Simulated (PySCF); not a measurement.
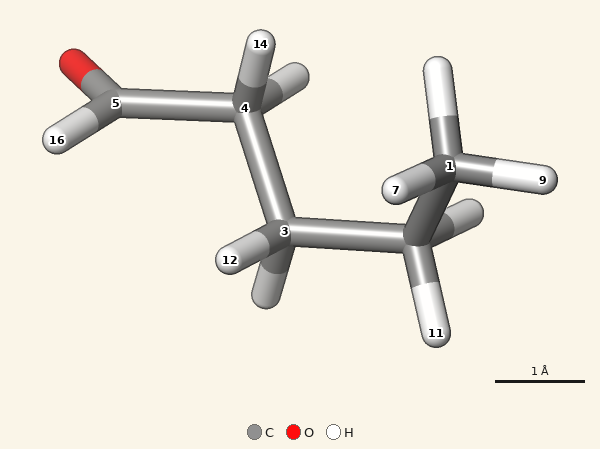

Figure 1. The input geometry (stick view, seen at a tilt; atoms are numbered from 1 in the order of the input).

## C5H10O: NMR shielding calculation

- system: C5H10O
- method: GIAO WP04/pcSseg-1 NMR shielding, non-relativistic, IEF-PCM chloroform (PySCF 2.14.0)

The geometry comes from this level: PBE0-D3(BJ)/def2-SVP. Figures and captions count atoms from 1; the log counts them from 0 in places.

## Input
```
{"job": {"xc": "WP04", "basis": "pcSseg-1", "solvent": "chloroform", "kind": "nmr", "pop": false}, "charge": 0, "multiplicity": 1}
C      1.774463     0.396341    -1.206726
C      1.359423    -0.271438     0.095625
C     -0.047972     0.081912     0.567685
C     -1.157824    -0.388902    -0.369689
C     -2.522500     0.021248     0.104819
O     -3.463974    -0.714497     0.228763
H      1.697480     1.493747    -1.134945
H      1.150441     0.075303    -2.055621
H      2.816644     0.153697    -1.463565
H      1.441426    -1.367718    -0.006502
H      2.070876     0.009184     0.890152
H     -0.123107     1.176690     0.700603
H     -0.214560    -0.357143     1.565801
H     -1.021514     0.067512    -1.367944
H     -1.150293    -1.482431    -0.500171
H     -2.616609     1.115438     0.349775
```

The first line tells a small driver script what to run in PySCF; the rest is the geometry in Å.

Machine: 1 CPU thread, shared host.

Run as:
```bash
OMP_NUM_THREADS=1 python <driver script> task.json out
```

## What the program printed
```
coarse grid: 12720 points
cycle   1  E = -278.0518964506  dE =  4.651e-01  |g| = 1.115e+00  |ddm| = 3.429e+00
cycle   2  E = -277.3413372010  dE =  7.106e-01  |g| = 2.138e+00  |ddm| = 2.576e+00
cycle   3  E = -278.2699846268  dE = -9.286e-01  |g| = 3.396e-01  |ddm| = 2.076e+00
cycle   4  E = -278.2943973678  dE = -2.441e-02  |g| = 1.057e-01  |ddm| = 3.042e-01
cycle   5  E = -278.2969994125  dE = -2.602e-03  |g| = 2.344e-02  |ddm| = 8.892e-02
cycle   6  E = -278.2971232311  dE = -1.238e-04  |g| = 6.618e-03  |ddm| = 2.256e-02
cycle   7  E = -278.2971324672  dE = -9.236e-06  |g| = 1.392e-03  |ddm| = 5.818e-03
final grid: 120968 points
cycle   8  E = -278.3674045304  dE = -4.582e-05  |g| = 1.184e-02  |ddm| = 3.141e-02
cycle   9  E = -278.3673311322  dE =  7.340e-05  |g| = 2.266e-02  |ddm| = 2.196e-02
cycle  10  E = -278.3674332416  dE = -1.021e-04  |g| = 3.506e-03  |ddm| = 1.501e-02
cycle  11  E = -278.3674357527  dE = -2.511e-06  |g| = 2.144e-04  |ddm| = 2.270e-03
cycle  12  E = -278.3674357608  dE = -8.092e-09  |g| = 1.198e-04  |ddm| = 3.010e-04
cycle  13  E = -278.3674357642  dE = -3.354e-09  |g| = 2.297e-05  |ddm| = 1.039e-04
cycle  14  E = -278.3674357643  dE = -1.116e-10  |g| = 6.877e-06  |ddm| = 1.946e-05
```

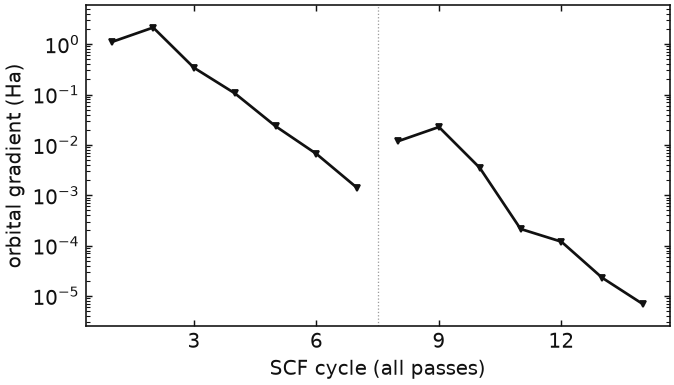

Figure 2. Convergence of the self-consistent field: orbital gradient against the SCF cycle. The dotted line marks the change from a coarse to the final integration grid. The first 7 cycles use a coarse grid, the final grid takes over at cycle 8, and the field converges after 14 cycles in all.

```
converged SCF energy = -278.3674357643

GIAO shielding tensors (ppm)
atom      isotropic    diamagn.    paramagn.     s11        s22        s33       span
  0 C      157.449     247.911     -90.462    144.247    156.615    171.486     27.239
  1 C      146.535     248.111    -101.576    138.452    145.325    155.826     17.374
  2 C      144.813     251.655    -106.842    137.194    141.960    155.286     18.091
  3 C      126.029     252.082    -126.053    102.775    116.974    158.337     55.562
  4 C      -39.300     249.849    -289.149   -138.087    -57.557     77.744    215.831
  5 O     -304.755     398.269    -703.024   -842.017   -410.606    338.357   1180.374
  6 H       30.805      30.552       0.253     27.172     28.774     36.469      9.297
  7 H       30.451      31.343      -0.892     26.264     29.952     35.136      8.872
  8 H       30.447      27.523       2.924     26.520     27.843     36.978     10.458
  9 H       30.304      31.743      -1.439     26.212     29.104     35.595      9.383
 10 H       29.980      30.488      -0.508     25.278     28.800     35.861     10.583
 11 H       29.969      33.709      -3.740     26.623     28.404     34.880      8.257
 12 H       30.127      32.706      -2.578     25.808     28.974     35.600      9.792
 13 H       29.114      32.355      -3.241     25.785     29.433     32.124      6.340
 14 H       29.750      32.425      -2.676     26.546     29.320     33.383      6.837
 15 H       22.204      27.978      -5.774     19.801     20.730     26.082      6.281
```

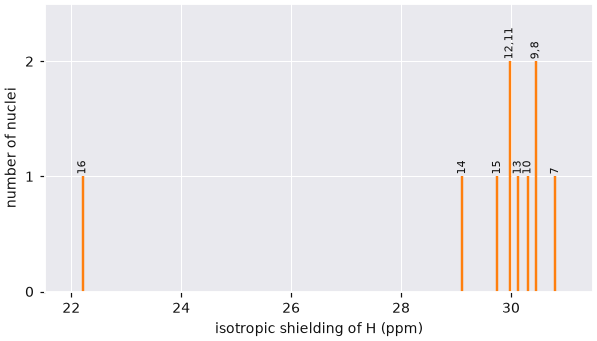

Figure 3. Isotropic shieldings of the hydrogen nuclei in this fixed geometry, labelled by atom number; shielding grows to the right, so chemical shift grows to the left. The least shielded is H16 (22.2 ppm), the most shielded H7 (30.8 ppm).

## Summary

| quantity | value |
| --- | --- |
| outcome | converged |
| total energy | −278.367436 hartree |
| HOMO | −8.57 eV |
| LUMO | −2.90 eV |
| dipole moment | 3.72 D |
| isotropic shielding, C | −39.3 to 157.4 ppm |
| isotropic shielding, O | −304.8 ppm |
| isotropic shielding, H | 22.2 to 30.8 ppm |
| wall time | 16 s |
| peak memory | 0.93 GiB |

Hardware used: one thread of Arm Neoverse V2. The machine was shared with other jobs.
